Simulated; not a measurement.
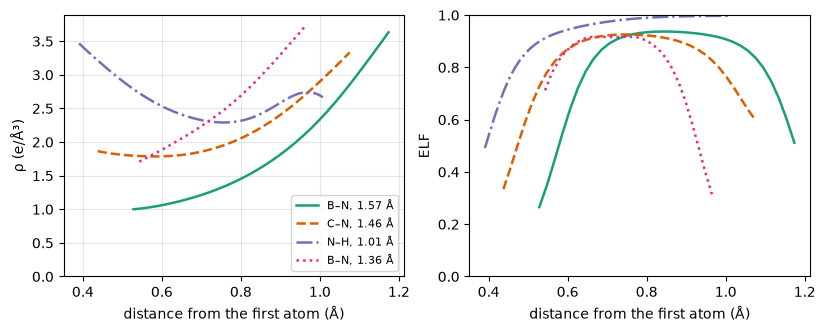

Figure 1: CH7BN2. Total electron density and ELF along straight lines between neighbouring atoms. The curves leave out the atomic cores.

A transition-state structure; geometry: PBE0-D4/def2-TZVP.

Theory: RKS PBE0-D4/def2-TZVPP.

```json
{"atom": "B", "x (Å)": "0.4323", "y (Å)": "-1.0977", "z (Å)": "0.2644"}
{"atom": "N", "x (Å)": "-0.2481", "y (Å)": "0.2948", "z (Å)": "0.4819"}
{"atom": "C", "x (Å)": "-1.0048", "y (Å)": "0.8887", "z (Å)": "-0.6141"}
{"atom": "N", "x (Å)": "1.7265", "y (Å)": "-0.6976", "z (Å)": "0.3437"}
{"atom": "H", "x (Å)": "1.0074", "y (Å)": "0.4434", "z (Å)": "0.5353"}
{"atom": "H", "x (Å)": "-0.1718", "y (Å)": "-2.1139", "z (Å)": "0.0831"}
{"atom": "H", "x (Å)": "-0.7366", "y (Å)": "0.3944", "z (Å)": "1.3651"}
{"atom": "H", "x (Å)": "-1.9334", "y (Å)": "0.3454", "z (Å)": "-0.8103"}
{"atom": "H", "x (Å)": "-1.2463", "y (Å)": "1.9316", "z (Å)": "-0.3995"}
{"atom": "H", "x (Å)": "-0.3933", "y (Å)": "0.8575", "z (Å)": "-1.5174"}
{"atom": "H", "x (Å)": "2.5681", "y (Å)": "-1.2466", "z (Å)": "0.2678"}
```

> What kind of bonding do the profiles show?

B–N (1.57 Å): the density is about 1.4 e/Å³ at the midpoint; the ELF peaks at about 0.95 between the atoms, as expected for a polar covalent bond.
C–N (1.46 Å): ρ at the midpoint is about 1.9 e/Å³; the ELF peaks at about 0.95 between the atoms (a shared electron pair).
N–H (1.01 Å): ρ at the midpoint is about 2.9 e/Å³; the ELF climbs to about 1 towards the hydrogen, as it does in any bond to H; a covalent bond by its length.
B–N (1.36 Å): the density is about 2.2 e/Å³ at the midpoint; the ELF peaks at about 0.90 between the atoms, as expected for a short, strongly polar bond.

The PBE0-D4/def2-TZVPP run behind this (11 atoms in its input) took 1.6 s of wall time on 4 threads of Arm Neoverse V1. Launch command: `dft run in.yaml --threads 4 --pin off --events-out ev --progress --plain --max-ram 9574MiB`. The host was shared, and the program was a development build.
